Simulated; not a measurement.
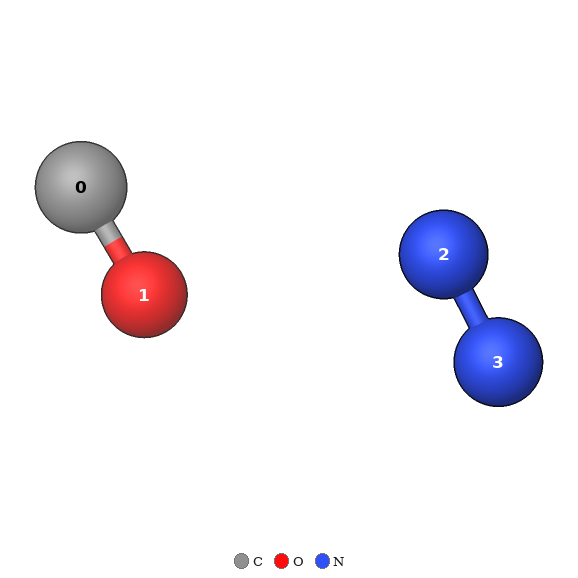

The picture shows the input geometry. Atoms are numbered from 0, in the order of the input.

Input:

```yaml
crystal:
  periodic: [false, false, false]
  atoms:
    - {symbol: C, position_ang: [0.350744, -0.415246, -2.232253]}
    - {symbol: O, position_ang: [-0.288197, 0.259599, -1.600856]}
    - {symbol: N, position_ang: [0.333802, -0.245334, 1.673580]}
    - {symbol: N, position_ang: [-0.396350, 0.400980, 2.159428]}
basis:
  gaussian: {orbitals: def2-TZVP}
hamiltonian: {xc: pbe, dispersion: d4}
md: {n_steps: 60, timestep: 0.5, temperature: 1500, ensemble: nvt_langevin, seed: 359, friction: 0.002, initial_velocities: maxwell_boltzmann}
```

Command:

```sh
dft run in.yaml --threads 2 --pin off --events-out ev --progress --plain --max-ram 5222MiB
```

Result (its end):

```
mean field -6059.58040363 eV, -222.6854725022 hartree, gradient 2.6e-5 eV, S^2 0.000000; 0 other end points of the search recorded, 0 dependent functions left out
the calculation of the forces begins
reference -6059.58043664 eV, -222.6854737152 hartree; 14, 14 occupied and 110, 110 virtual orbitals, 641 factors
641 factors; their error is unknown
mean field -6059.58040363 eV, -222.6854725022 hartree, gradient 2.7e-5 eV, S^2 0.000000; 1 other end points of the search recorded, 0 dependent functions left out
the calculation of the forces begins
reference -6059.58043664 eV, -222.6854737152 hartree; 14, 14 occupied and 110, 110 virtual orbitals, 641 factors
md step    60: t =    30.00 fs  T =  1150.1 K  F+E_penalty+E_count = -6059.60966434 eV  E_kin = 0.594635 eV  (46 SCF iters)
Total energy: -6059.60969735 eV, -222.6865490267 hartree
Atom 0 at     0.079009    -0.520204    -2.239393 Å, force     0.452390    -1.700567    -0.379739 eV/Å
Atom 1 at    -0.202678     0.538690    -1.999703 Å, force    -0.451253     1.698569     0.395661 eV/Å
Atom 2 at     0.269593    -0.551513     1.979599 Å, force     0.712941    -1.917425    -0.542988 eV/Å
Atom 3 at    -0.097780     0.436383     2.252905 Å, force    -0.714077     1.919423     0.527067 eV/Å
Dipole moment:    -0.013102     0.049724     0.013083 e Å
```

Self-consistency was reached.

Run time: the run behind this (4 atoms in its input) took 27 s of wall time on 2 threads (processor not recorded). The program was a development build.
